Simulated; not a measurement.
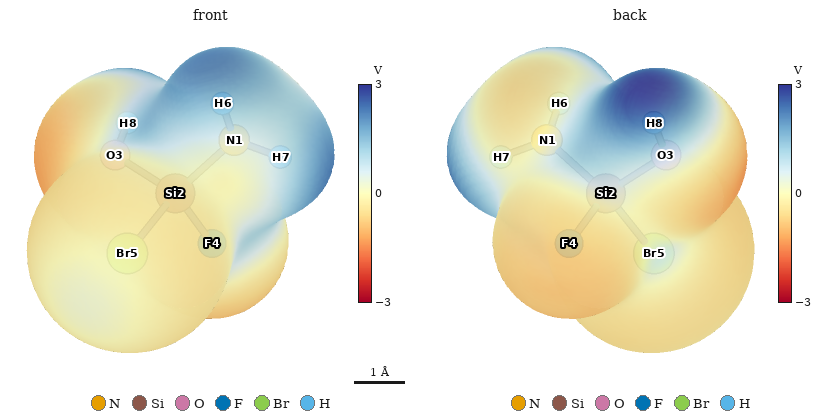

Figure 1: BrFH$_{3}$NOSi. The molecular electrostatic potential painted on the density surface at 0.002 e/bohr³, seen from the front and from behind; red is negative and blue positive.

Geometry: PBE0-D4/def2-TZVP.

All numbers below come from RKS PBE0-D4/def2-TZVPP.

```xyz
8

N    -1.1361    0.0148    0.4118
Si    0.3614    0.1183   -0.3673
O     1.4779   -0.8013    0.3652
F     0.0912   -0.3345   -1.8637
Br    1.2716    2.1214   -0.4755
H    -1.2135    0.2652    1.3845
H    -1.9727    0.2560   -0.0959
H     1.2126   -1.6973    0.5852
```

Q: Where is the surface potential most negative and most positive?

A: The most negative region (about −1.2 V) lies over O3, the most positive (about +2.9 V) over H8. Br5 shows a σ-hole: about +0.3 V at the tip opposite its bond, against about −0.5 V on its flanks. O3 is a likely acceptor of a hydrogen bond.

Cost: the PBE0-D4/def2-TZVPP single point behind this (8 atoms in its input) needed 3.1 s of wall time on 4 threads of Arm Neoverse V1. The host was shared, so the time is rough. The program was a development build.
